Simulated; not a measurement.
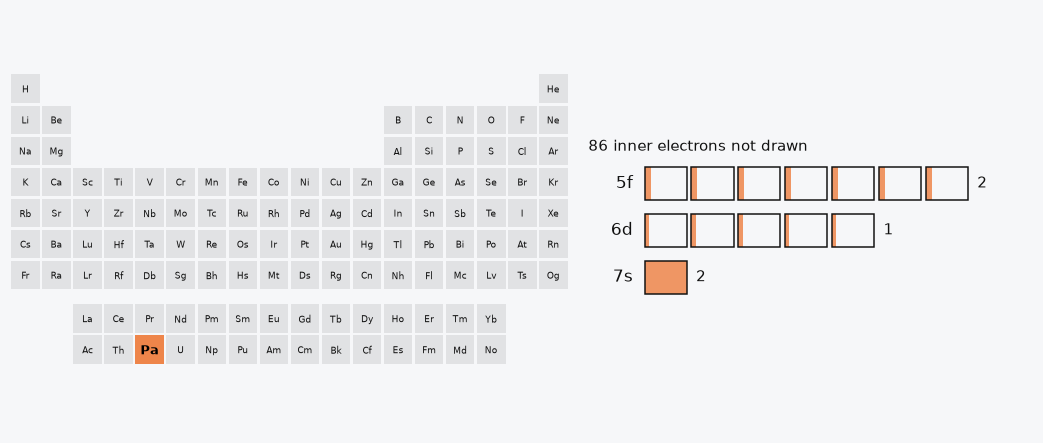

Left, the place of protactinium in the periodic table; right, the outer shells as the input fills them: a box for each of the 2l + 1 orbitals, shaded by the share of the shell that is filled, with the electron count at the right.

## Atomic calculation for Pa

System: atomic protactinium (Pa) in the configuration [Rn] 5f2 6d1 7s2 (open shells shared over both j by 2j + 1).
Method: Dirac Kohn-Sham, PBE, spin-unpolarised, spherical densities, finite nucleus (the in-house radial solver).

### Input
```
Z 91
configuration [Rn] 5f2 6d1 7s2
relativity Dirac
functional pbe,pbe
spin unpolarised
j_filling average
nucleus finite rms 5.6995 fm
c 137.035999084
history 1
mixing 0.2
max_iterations 95
```

Energies in input and log are in hartree, lengths in bohr (the nuclear radius in fm).

Hardware: 1 thread of Arm Neoverse V1, 23 GiB of memory available, shared host.

The run was one of a batch that the task file lists, launched with:
```bash
python <driver script> task.json out
```

### The program's output
```
1s1/2   1   2.0000       -4139.03459331
2s1/2   1   2.0000        -769.85701538
2p1/2   1   2.0000        -742.79692373
2p3/2   1   4.0000        -609.58212025
3s1/2   1   2.0000        -193.57924041
3p1/2   1   2.0000        -181.11893378
3p3/2   1   4.0000        -150.51765322
3d3/2   1   4.0000        -130.43744144
3d5/2   1   6.0000        -124.19082732
4s1/2   1   2.0000         -48.93880117
4p1/2   1   2.0000         -43.31271931
4p3/2   1   4.0000         -35.38100127
4d3/2   1   4.0000         -26.32497376
4d5/2   1   6.0000         -24.86132449
4f5/2   1   6.0000         -12.97260480
4f7/2   1   8.0000         -12.59533137
5s1/2   1   2.0000         -10.76187534
5p1/2   1   2.0000          -8.59527777
5p3/2   1   4.0000          -6.75069440
5d3/2   1   4.0000          -3.56758997
5d5/2   1   6.0000          -3.29541772
5f5/2   1   0.8571          -0.09763728
5f7/2   1   1.1429          -0.07201591
6s1/2   1   2.0000          -1.66675714
6p1/2   1   2.0000          -1.04752055
6p3/2   1   4.0000          -0.74816412
6d3/2   1   0.4000          -0.09780528
6d5/2   1   0.6000          -0.08081964
7s1/2   1   2.0000          -0.15303945
Etot -27286.391673997874
Ekin 33180.1329870925
Encl -70201.06593531021
Eh 10203.410802041983
Exc -468.8695278221412
err 1.5633235946110974e-08
it 89
```

### What the run reported

| quantity | value |
| --- | --- |
| outcome | converged |
| total energy | −27286.3917 hartree |
| kinetic energy | 33180.1330 hartree |
| electron–nucleus energy | −70201.0659 hartree |
| Hartree energy | 10203.4108 hartree |
| exchange–correlation energy | −468.869528 hartree |
| radius at density 0.001 e/bohr³ | 5.43 bohr |
| SCF iterations | 89 |
| wall time | 0.93 s |

### What is odd here

A numerical setting was moved from its usual value: mixing history nhist = 1, mixing factor beta = 0.2. The program ran to the end, and its total energy equals that of the same run with the usual input (−27286.39167 hartree) within 10⁻⁵ hartree, so the oddity leaves no trace in it.
